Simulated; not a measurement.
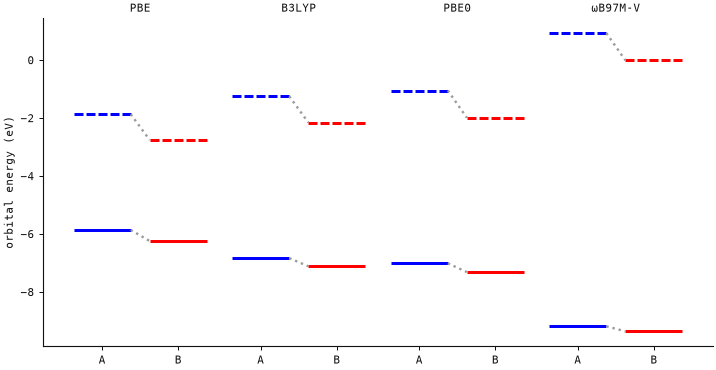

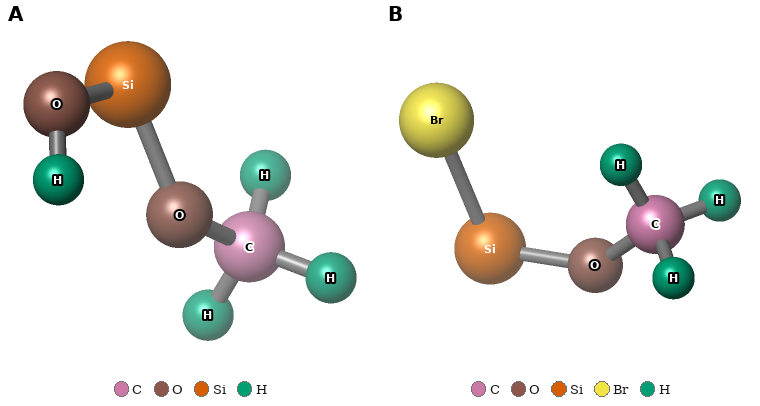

One change: A, CH₄O₂Si (SMILES CO[Si]O), becomes B, CH₃BrOSi (SMILES CO[Si]Br). OH on Si is replaced by Br. HOMO (solid) and LUMO (dashed) computed in def2-TZVPP at PBE0-D4/def2-TZVP geometries, both minima by their frequencies, gas phase. Empty levels above zero depend strongly on the basis.

What does the change do to HOMO and LUMO?

PBE: the HOMO falls by 0.39 eV, the LUMO falls by 0.89 eV, and the separation goes from 3.99 to 3.49 eV. B3LYP: the HOMO falls by 0.28 eV, the LUMO falls by 0.91 eV, and the separation goes from 5.59 to 4.96 eV. PBE0: the HOMO falls by 0.30 eV, the LUMO falls by 0.94 eV, and the separation goes from 5.96 to 5.32 eV. ωB97M-V: the HOMO falls by 0.17 eV, the LUMO falls by 0.94 eV, and the separation goes from 10.11 to 9.35 eV.

Do the functionals agree on the effect?

They agree on the direction for both levels; the HOMO shift lies between −0.39 and −0.17 eV and the LUMO shift between −0.94 and −0.89 eV, while the separations themselves differ by up to 6.1 eV between functionals.

Caveats: one conformer of each flexible molecule.
